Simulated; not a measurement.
**ZrN(001) slab, 2 layers: from the cell to its phonons**

How does ZrN(001) slab, 2 layers vibrate, and is this structure a minimum?

Program: an electronic-structure code. Level of theory: DFT PBEsol, scalar-relativistic, plane waves, PAW. Results are calculated unless marked as measured.

## Step 1: Set-up

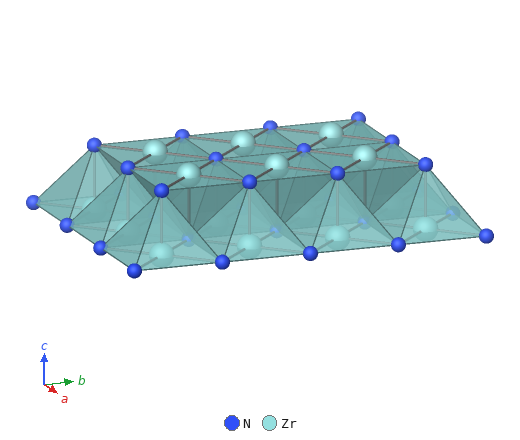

The starting structure, seen slightly off an axis (nitrogen blue, zirconium light teal). 2×3×1 cells are drawn. Some periodic images of atoms are drawn too.

The cell holds 4 atoms: 2 N and 2 Zr. Its edges and angles: a = 3.239 Å, b = 3.239 Å, c = 15.290 Å, α = 90.0°, β = 90.0°, γ = 90.0°. Vacuum lies along c.

## Step 2: Rough relaxation

The start is far from rest, so a relaxation with loose tolerances brings it close first.

The program solves this slab on a cell height of its own, 28.4 Å, in place of the one typed.

Contents of input.yaml:

```yaml
crystal:
  lattice:
    - [2.29, 2.29, 0.0]
    - [-2.29, 2.29, 0.0]
    - [0.0, 0.0, 15.29]
  atoms:
    - { symbol: "N", position: [0.5, 0.5, 0.425114] }
    - { symbol: "N", position: [0.0, 0.0, 0.574886] }
    - { symbol: Zr, position: [0.0, 0.0, 0.425114] }
    - { symbol: Zr, position: [0.5, 0.5, 0.574886] }
  periodic: [true, true, false]
kpoints:
  mp_grid: { grid: [6, 6, 1] }
hamiltonian:
  xc: pbesol
scf:
  occupations: { method: gaussian, width: 0.1 }
output:
  forces: true
  stress: true
  eigenvalues: true
relax:
  adjacent_minimum: "off"
  f_tol: 0.05
  max_steps: 80
  cell: { stress_2d_tol: 0.02 }
```

Run with:

```
$ dft run input.yaml --threads 8 --pin off --max-ram 14336MiB --backend cpu --events-out ev --progress --plain --runs-dir out
```

Numbers of over 12 decimals in the logs are rounded to 6 here.

The program printed:

```text
[...]
F+E_penalty+E_count = -9019.93026204 eV   max|allowed force component| = 1.867e-3 eV/Å   (the final SCF, on the basis selected at the relaxed cell)
  cell:  # Å, volume = 277.9126 Å³
    - [2.212752, 2.212752, 0.0]
    - [-2.212752, 2.212752, 0.0]
    - [0.0, 0.0, 28.38002776]
  atoms:
    - { symbol: N, position: [0.500000, 0.500000, 0.225755] }
    - { symbol: N, position: [0, 0, 0.313004] }
    - { symbol: Zr, position: [0, 0, 0.231725] }
    - { symbol: Zr, position: [0.500000, 0.500000, 0.307035] }
[key lines of the parts left out:]
SCF converged after 7 iterations
Free energy (F): -9019.930262 eV
Fermi energy:    -2.734908 eV
P = ½ c Tr σ = 0.0165 N/m
```

Run time: 14 s. Hardware: 8 threads of Arm Neoverse V1, shared host; peak memory 0.67 GiB; 86 s of CPU time.

The steps of the relaxation:

| step | energy less that of the first step (eV) | largest force component (eV/Å) | volume (Å³) |
| --- | --- | --- | --- |
| 1 | 0.0000 | 1.4077 | 297.66 |
| 2 | -0.0722 | 2.4399 | 272.63 |
| 3 | -0.3276 | 0.1848 | 283.06 |
| 4 | -0.3548 | 0.2673 | 280.29 |
| 5 | -0.0109 | 1.2426 | 266.32 |
| 6 | -0.3655 | 0.1473 | 278.41 |
| 7 | -0.3669 | 0.0777 | 277.92 |
| 8 | -0.3671 | 0.0218 | 278.22 |
| 9 | -0.3672 | 0.0067 | 278.06 |
| 10 | -0.3672 | 0.0002 | 278.09 |
| 11* | -0.3617 | 0.0003 | 278.09 |
| 12 | -0.3618 | 0.0019 | 277.91 |
| 13* | -0.3618 | 0.0019 | 277.91 |

Relaxation steps marked * repeat the geometry before them on a plane-wave basis chosen anew for their cell, so energy and pressure can jump there. Relaxation step 5 was tried and not accepted.

Forces are held to the 16 operations that the run works with; a distortion that breaks them can't arise in this run.

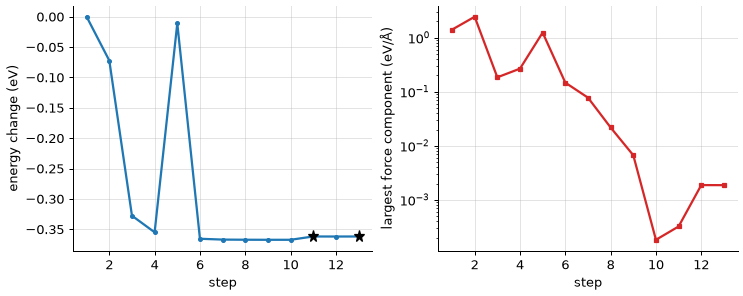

Energy and largest force along the relaxation. Stars mark steps on a basis chosen anew.

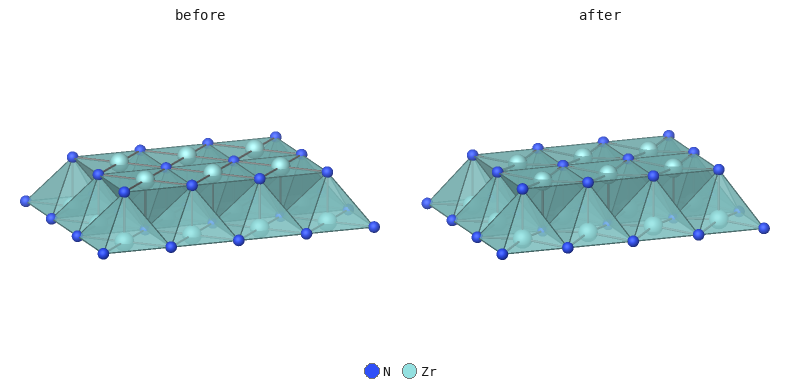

The structure before and after the relaxation, drawn at the same scale.

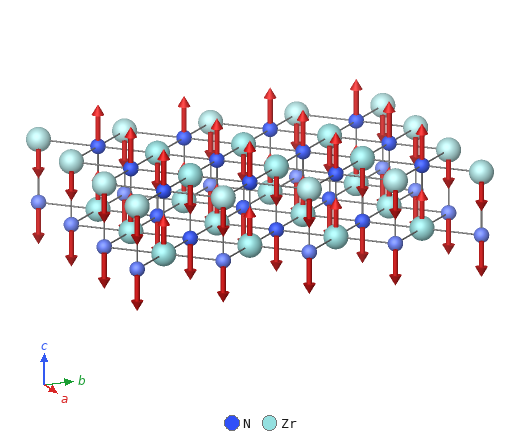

Displacements in the relaxation, exaggerated, measured against the changing cell; the longest in the cell stands for 0.09 Å. 2×3×1 cells are drawn. Some periodic images of atoms are drawn too.

| cell as run | before | after | change |
| --- | --- | --- | --- |
| a (Å) | 3.239 | 3.129 | -3.4 % |
| b (Å) | 3.239 | 3.129 | -3.4 % |

The atoms that moved most (Å, along periodic axes as changes of fractional coordinates times the final cell, across vacuum about the mean position):

| atom | dx | dy | dz | length |
| --- | --- | --- | --- | --- |
| N1 | 0.000 | 0.000 | -0.093 | 0.093 |
| N2 | 0.000 | 0.000 | 0.093 | 0.093 |
| Zr3 | 0.000 | 0.000 | 0.076 | 0.076 |
| Zr4 | 0.000 | 0.000 | -0.076 | 0.076 |

Final coordinates:

```
N Zr
1.0
     2.21275    2.21275    0.00000
    -2.21275    2.21275    0.00000
     0.00000    0.00000   28.38003
N Zr
2 2
Cartesian
  0.0000 2.2128 6.4069
  0.0000 0.0000 8.8831
  0.0000 0.0000 6.5763
  0.0000 2.2128 8.7137
```

Numbers from this step:

```
gap on the k-mesh : 0 eV
area per atom     : 2.448 Å²
```

The relaxation ends with a largest force component of 0.0019 eV/Å.

## Step 3: Bringing the structure to rest

The cell and atoms are relaxed, since residual forces and stress would shift the frequencies.

Contents of input.yaml:

```yaml
crystal:
  lattice:
    - [2.2127519201, 2.2127519201, 0.0]
    - [-2.2127519201, 2.2127519201, 0.0]
    - [0.0, 0.0, 28.38002776]
  atoms:
    - { symbol: "N", position: [0.5, 0.5, 0.2257552746] }
    - { symbol: "N", position: [0.0, 0.0, 0.3130038883] }
    - { symbol: Zr, position: [0.0, 0.0, 0.2317245089] }
    - { symbol: Zr, position: [0.5, 0.5, 0.307034654] }
  periodic: [true, true, false]
kpoints:
  mp_grid: { grid: [12, 12, 1] }
hamiltonian:
  xc: pbesol
scf:
  occupations: { method: gaussian, width: 0.1 }
output:
  forces: true
  stress: true
  eigenvalues: true
  write_density: true
  write_potential: true
  elf: true
  volumetric_format: npy
relax:
  adjacent_minimum: "off"
  f_tol: 0.005
  max_steps: 80
  cell: { stress_2d_tol: 0.02 }
```

The program printed:

```text
[...]
Crystal: 4 atoms, lattice volume = 277.913 Å³
Basis set: ecut = 420 eV, 5455 PW (Γ), exchange–correlation on 48×48×384 points (8 copies of the dense FFT grid, shifted against one another)
Bands: 21, of which v1, the nominal top of the filled ones, is band 17 counted from 1 (16 counted from 0)
Symmetry: 16 space group operations
[...]
k-points: 28 of 144
[...]
SCF iter   1: F=—  HF=-9019.945979 eV  |F-HF|=—  |Δ(HF+E_count)|=         —  Δρ=3.69e-3  dr2=6.27e-2  ethr=1.77e-3  ⟨swp⟩=10.0  Hψ=4339  notcnv=0
[...]
SCF iter  10: F=-9019.938013 eV  HF=-9019.938013 eV  |F-HF|=9.09e-12  |Δ(HF+E_count)|=  6.91e-10  Δρ=4.31e-8  dr2=1.27e-11  ethr=1.00e-12  ⟨swp⟩=9.0  Hψ=4607  notcnv=0
SCF 1 converged in 10 iterations: F = -9019.938013 eV  dr2 = 1.27e-11
[...]
relax step   1: F+E_penalty+E_count = -9019.93801311 eV  Δ(F+E_penalty+E_count) = +0.000e0 eV  max|allowed force component| = 1.617e-1 eV/Å  Δτ_max = 0.0000 Å  P = +0.532 N/m  Ω = 277.913 Å³  fix = [c, alpha, beta]  reactions: c +0.000 N/m  (10 SCF iters, dr2 threshold 1.00e-7 eV, accepted)
Crystal: 4 atoms, lattice volume = 279.023 Å³
Basis set: ecut = 420 eV, 5479 PW (Γ), exchange–correlation on 48×48×384 points (8 copies of the dense FFT grid, shifted against one another)
[...]
SCF iter   7: F=-9019.942551 eV  HF=-9019.942551 eV  |F-HF|=4.22e-8  |Δ(HF+E_count)|=   1.09e-8  Δρ=1.95e-6  dr2=2.41e-8  ethr=1.18e-9  ⟨swp⟩=19.8  Hψ=7169  notcnv=0
SCF 2 converged in 7 iterations: F = -9019.942551 eV  dr2 = 2.41e-8
relax step   2: F+E_penalty+E_count = -9019.94255127 eV  Δ(F+E_penalty+E_count) = -4.538e-3 eV  max|allowed force component| = 5.868e-2 eV/Å  Δτ_max = 0.0187 Å  P = +0.015 N/m  Ω = 279.023 Å³  energy of the carried Pulay correction = -4.652e-4 eV  fix = [c, alpha, beta]  reactions: c +0.000 N/m  (7 SCF iters, dr2 threshold 4.00e-7 eV, accepted)
Crystal: 4 atoms, lattice volume = 279.038 Å³
[...]
SCF iter   6: F=-9019.942998 eV  HF=-9019.942998 eV  |F-HF|=2.90e-8  |Δ(HF+E_count)|=   1.47e-7  Δρ=2.72e-6  dr2=1.64e-7  ethr=6.33e-10  ⟨swp⟩=16.9  Hψ=7382  notcnv=0
SCF 3 converged in 6 iterations: F = -9019.942998 eV  dr2 = 1.64e-7
relax step   3: F+E_penalty+E_count = -9019.94299765 eV  Δ(F+E_penalty+E_count) = -4.464e-4 eV  max|allowed force component| = 3.614e-2 eV/Å  Δτ_max = 0.0103 Å  P = +0.217 N/m  Ω = 279.038 Å³  energy of the carried Pulay correction = -4.715e-4 eV  fix = [c, alpha, beta]  reactions: c +0.000 N/m  (6 SCF iters, dr2 threshold 2.15e-7 eV, accepted)
[...]
relax step   4: F+E_penalty+E_count = -9019.94293751 eV  Δ(F+E_penalty+E_count) = +6.014e-5 eV  max|allowed force component| = 2.393e-2 eV/Å  Δτ_max = 0.0033 Å  P = -0.083 N/m  Ω = 279.361 Å³  energy of the carried Pulay correction = -6.061e-4 eV  fix = [c, alpha, beta]  reactions: c +0.000 N/m  (6 SCF iters, dr2 threshold 8.16e-8 eV, accepted)
[...]
relax step   5: F+E_penalty+E_count = -9019.94303594 eV  Δ(F+E_penalty+E_count) = -9.842e-5 eV  max|allowed force component| = 6.248e-4 eV/Å  Δτ_max = 0.0016 Å  P = +0.000 N/m  Ω = 279.259 Å³  energy of the carried Pulay correction = -5.638e-4 eV  fix = [c, alpha, beta]  reactions: c +0.000 N/m  (6 SCF iters, dr2 threshold 3.58e-8 eV, accepted)
[...]
SCF iter   7: F=-9019.943593 eV  HF=-9019.943593 eV  |F-HF|=1.82e-11  |Δ(HF+E_count)|=  5.64e-11  Δρ=9.01e-9  dr2=9.21e-13  ethr=1.00e-12  ⟨swp⟩=13.8  Hψ=4403  notcnv=0
SCF 6 converged in 7 iterations: F = -9019.943593 eV  dr2 = 9.21e-13
relax step   6: F+E_penalty+E_count = -9019.94359258 eV  Δ(F+E_penalty+E_count) = -5.566e-4 eV  max|allowed force component| = 5.178e-4 eV/Å  Δτ_max = 0.0000 Å  P = +0.010 N/m  Ω = 279.259 Å³  fix = [c, alpha, beta]  reactions: c +0.000 N/m  stress off target by 1.05e-2 N/m on what of the cell is left free  SCF on the basis re-selected at this cell (its energy is not comparable with the rows above)  (7 SCF iters)
basis re-selected at this cell: Δ(F+E_penalty+E_count) = -5.566e-4 eV, ΔP = +0.010 N/m vs the last step (what re-selecting the basis moved, of the pressure what is left beyond the Pulay correction that the steps carried, after the strain that the cell walked since its last selection, with what the two solves' SCF thresholds leave and, on support functions, any second-order correction that the steps lacked; it is no m [...]
SCF converged after 7 iterations
Free energy (F): -9019.943593 eV
[...]
Internal energy: -9019.936002 eV  (E = F + TS)
E sigma→0 (E₀):  -9019.939798 eV
Entropy (-TS):   -0.007590 eV (-1.898 meV/atom)
Fermi energy:    -2.633272 eV
[...]
--- Forces (eV/Å), atoms counted from 1 ---
  atom   1  N      0.00000000     0.00000000    -0.00023815
  atom   2  N      0.00000000     0.00000000     0.00023815
  atom   3  Zr     0.00000000     0.00000000     0.00051779
  atom   4  Zr     0.00000000     0.00000000    -0.00051779
  max |Σ_I F_I| component: 1.08e-19 eV/Å
--- 2D stress c σ (N/m, compression-positive) ---
        0.010470       0.000000       0.000000
        0.000000       0.010470       0.000000
        0.000000       0.000000       0.000000
  P = ½ c Tr σ = 0.0105 N/m
--- Band table (eV; the first three rows and the last of 28) ---
  k-point 0: bands = [... 13 lower, -5.0479, -5.0479, -4.9833, -4.9833, -3.6739, -2.8930, -1.6604, -1.6604]
  k-point 1: bands = [... 13 lower, -5.5402, -5.3870, -5.2834, -4.5627, -3.2462, -2.8145, -1.7251, -1.5978]
  k-point 2: bands = [... 13 lower, -6.3389, -6.1101, -5.9629, -3.7796, -2.5843, -2.4138, -1.7731, -1.4123]
  k-point 27: bands = [... 13 lower, -6.0311, -6.0018, -6.0018, -4.6593, -4.6593, 0.2894, 0.2894, 0.8399]
--- Relaxed structure (5 steps of the walk, 5 accepted, 1 SCFs on fresh bases) ---
[...]
cell:  # Å, volume = 279.2595 Å³
    - [2.218107, 2.218107, 0.0]
    - [-2.218107, 2.218107, 0.0]
    - [0.0, 0.0, 28.38002776]
  atoms:
    - { symbol: N, position: [0.5, 0.5, 0.226744] }
    - { symbol: N, position: [0, 0, 0.312016] }
    - { symbol: Zr, position: [0, 0, 0.231833] }
    - { symbol: Zr, position: [0.5, 0.5, 0.306927] }
```

Wall time 14 s (8 threads); peak memory 0.75 GiB.

Step by step:

| step | energy less that of the first step (eV) | largest force component (eV/Å) | volume (Å³) |
| --- | --- | --- | --- |
| 1 | 0.0000 | 0.1617 | 277.91 |
| 2 | -0.0045 | 0.0587 | 279.02 |
| 3 | -0.0050 | 0.0361 | 279.04 |
| 4 | -0.0049 | 0.0239 | 279.36 |
| 5 | -0.0050 | 0.0006 | 279.26 |
| 6* | -0.0056 | 0.0005 | 279.26 |

Relaxation steps marked * repeat the geometry before them on a plane-wave basis chosen anew for their cell, so energy and pressure can jump there.

The run keeps the 16 symmetry operations that it works with, so distortions that break them were not tested.

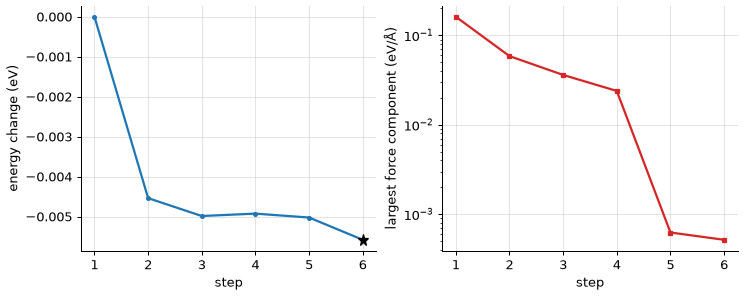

Energy and largest force along the relaxation. Stars mark steps on a basis chosen anew.

| cell as run | before | after | change |
| --- | --- | --- | --- |
| a (Å) | 3.129 | 3.137 | +0.2 % |
| b (Å) | 3.129 | 3.137 | +0.2 % |

The atoms that moved most (Å, along periodic axes as changes of fractional coordinates times the final cell, across vacuum about the mean position):

| atom | dx | dy | dz | length |
| --- | --- | --- | --- | --- |
| N2 | 0.000 | 0.000 | -0.028 | 0.028 |
| N1 | 0.000 | 0.000 | 0.028 | 0.028 |

The relaxed structure:

```xyz
4
Lattice="2.2181 2.2181 0.0000 -2.2181 2.2181 0.0000 0.0000 0.0000 28.3800" Properties=species:S:1:pos:R:3
N     0.0000    2.2181    6.4350
N     0.0000    0.0000    8.8550
Zr    0.0000    0.0000    6.5794
Zr    0.0000    2.2181    8.7106
```

This step gave:

* area per atom: 2.46 Å²

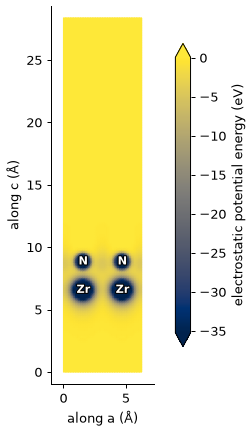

Electrostatic potential energy in the ac plane at fractional y = 0.000, with atoms of N and Zr within 0.2 Å of it. With pseudopotentials it is smooth inside the atoms' cores, unlike the true potential. The map starts off the cell's origin, so that atoms lie inside it.

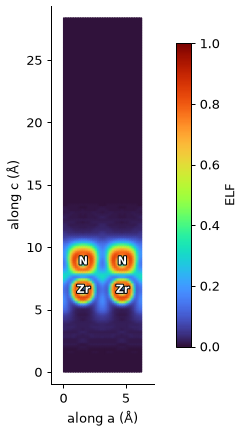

ELF in the ac plane at fractional y = 0.000, with atoms of N and Zr within 0.2 Å of it. It is the smooth field of the valence electrons, not physical close to the nuclei. The map starts off the cell's origin, so that atoms lie inside it.

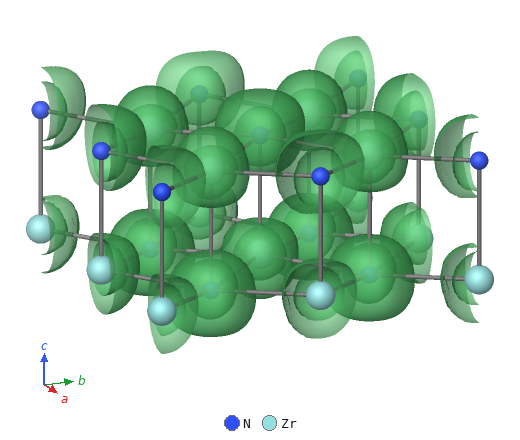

Surface of ELF = 0.76. 2×2×1 cells are drawn.

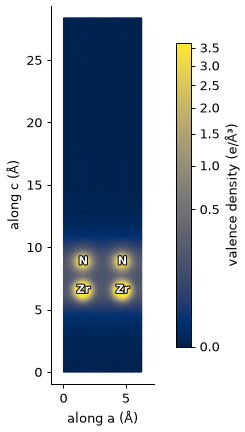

Valence density in the ac plane at fractional y = 0.000, with atoms of N and Zr within 0.2 Å of it. It is the smooth field of the valence electrons, not physical close to the nuclei. The map starts off the cell's origin, so that atoms lie inside it. The colour scale is stretched toward low values.

The cell grew by 0.2 % in its periodic edges. From the first step to the last the energy fell by 0.006 eV, across changes of basis, and the largest move was 0.028 Å (N2 and 1 other atom alike).

## Step 4: Relaxing to small forces for the phonons

Phonons need a cell at rest on their own settings, so the relaxation is repeated with tight tolerances on forces and stress on the k mesh and occupations of the first response run.

input.yaml, the sections that differ from step 3:

```yaml
crystal:
  lattice:
    - [2.218107239, 2.218107239, 0.0]
    - [-2.218107239, 2.218107239, 0.0]
    - [0.0, 0.0, 28.38002776]
  atoms:
    - { symbol: "N", position: [0.5, 0.5, 0.226743515] }
    - { symbol: "N", position: [0.0, 0.0, 0.3120156479] }
    - { symbol: Zr, position: [0.0, 0.0, 0.2318325181] }
    - { symbol: Zr, position: [0.5, 0.5, 0.3069266448] }
  periodic: [true, true, false]
scf:
  occupations: { method: methfessel_paxton, width: 0.15 }
relax:
  adjacent_minimum: "off"
  f_tol: 0.001
  max_steps: 60
  cell: { stress_2d_tol: 0.002 }
# kpoints, hamiltonian, output: as in step 3
```

The program printed:

```text
[...]
Crystal: 4 atoms, lattice volume = 279.259 Å³
Basis set: ecut = 420 eV, 5479 PW (Γ), exchange–correlation on 48×48×384 points (8 copies of the dense FFT grid, shifted against one another)
Bands: 21, of which v1, the nominal top of the filled ones, is band 17 counted from 1 (16 counted from 0)
Symmetry: 16 space group operations
[...]
k-points: 28 of 144
[...]
--- Relaxed structure (4 steps of the walk, 3 accepted, 1 SCFs on fresh bases) ---
[...]
cell:  # Å, volume = 279.2370 Å³
    - [2.218018, 2.218018, 0.0]
    - [-2.218018, 2.218018, 0.0]
    - [0.0, 0.0, 28.38002776]
  atoms:
    - { symbol: N, position: [0.5, 0.5, 0.226697] }
    - { symbol: N, position: [0, 0, 0.312062] }
    - { symbol: Zr, position: [0, 0, 0.231848] }
    - { symbol: Zr, position: [0.5, 0.5, 0.306912] }
[key lines of the parts left out:]
SCF converged after 6 iterations
Free energy (F): -9019.939570 eV
Fermi energy:    -2.628014 eV
P = ½ c Tr σ = -0.0002 N/m
```

The job ended after 12 s (8 threads; peak memory 0.74 GiB; 84 s of CPU time).

Little changed from the start: no atom moved by 0.005 Å and no cell edge by 0.1 %.

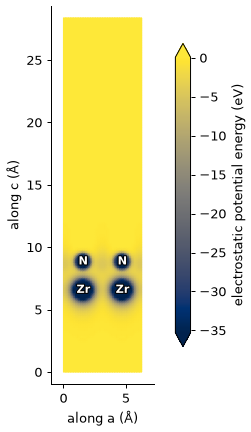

Electrostatic potential energy in the ac plane at fractional y = 0.000, with atoms of N and Zr within 0.2 Å of it. With pseudopotentials it is smooth inside the atoms' cores, unlike the true potential. The map starts off the cell's origin, so that atoms lie inside it.

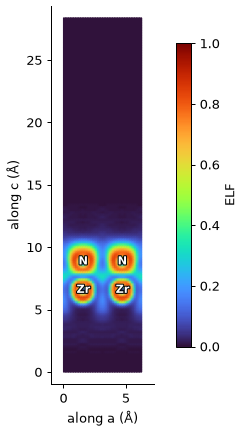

ELF in the ac plane at fractional y = 0.000, with atoms of N and Zr within 0.2 Å of it. It is the smooth field of the valence electrons, not physical close to the nuclei. The map starts off the cell's origin, so that atoms lie inside it.

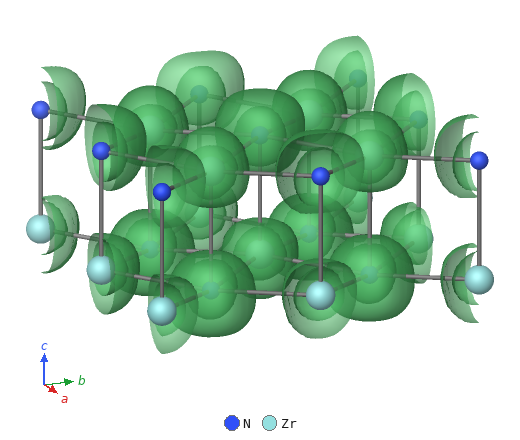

Surface of ELF = 0.76. 2×2×1 cells are drawn.

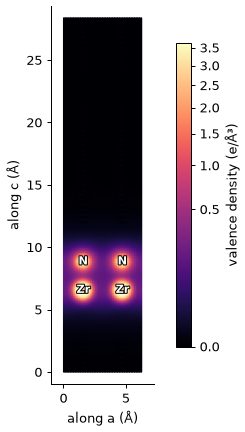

Valence density in the ac plane at fractional y = 0.000, with atoms of N and Zr within 0.2 Å of it. It is the smooth field of the valence electrons, not physical close to the nuclei. The map starts off the cell's origin, so that atoms lie inside it. The colour scale is stretched toward low values.

The largest force component left is 0.062 meV/Å, within the tolerances set.

(Part 1 of 2 ends here.)

[Logs are printed without paths, hosts, clocks, repeated set-up lines and the standing remarks that a program may print on its own settings, such as how far it seeks lower states.]

[Hosts, paths, dates, database ids (printed as entryN), source tags and the programs' standing remarks are cut or masked in the printed files.]
